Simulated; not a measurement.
# Layer-resolved density of states of Sr/Pb(100)

The density of states of Sr/Pb(100), projected onto the atoms of each layer (PBE, 5 × 5 k-points in the plane). Symbols along the top name the layers, the dashed line is the Fermi level. The brightest or darkest 1 % of values share one colour.

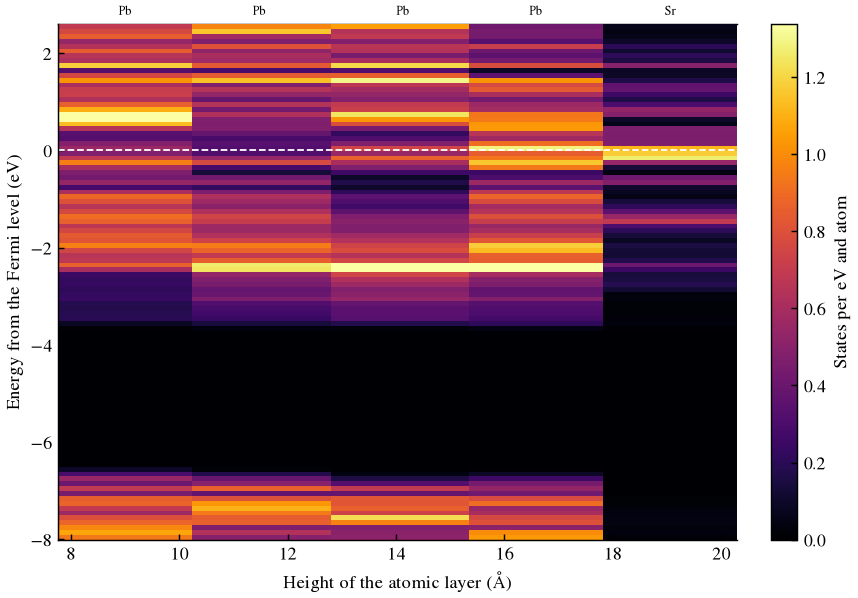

Within 1 eV of the Fermi level the Pb layer at 16.6 Å has the most states, 0.77 per eV and atom, and several layers, among them the Sr one at 19.1 Å, the fewest, 0.44. There is one Sr atom to 24.5 Å² of surface. Sr sits on the upper face alone, in hollows; whether it would rather sit elsewhere isn't told here. The lower face is bare. Only some of the empty bands were computed, so the map stops below the last of them and may lack states near its top. Spin–orbit coupling is left out.

The run (relaxation of atoms and DOS, PBE, SrPb8, 18 atoms, k-mesh 5×5×1, cutoff 420 eV) took 3.3 min on 4 threads of Arm Neoverse V1, shared host.
